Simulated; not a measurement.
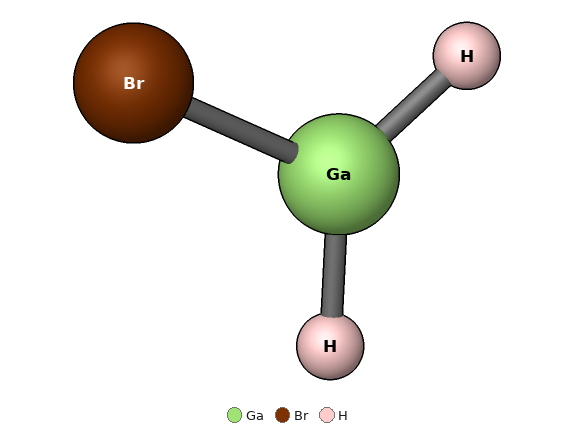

The geometry was computed by an optimisation with PBE0-D4/def2-TZVP. Method: RKS PBE0-D4/def2-TZVP.

Estimate the harmonic zero-point energy.

Answer. 36.8 kJ/mol.

Give the dipole moment at this level.

Answer. 1.86 D.

The PBE0-D4/def2-TZVP vibrational analysis behind this (4 atoms in its input) took 11 s (wall time) on 4 threads of Arm Neoverse V2. The host was shared, so the time is rough. The program was a development build.
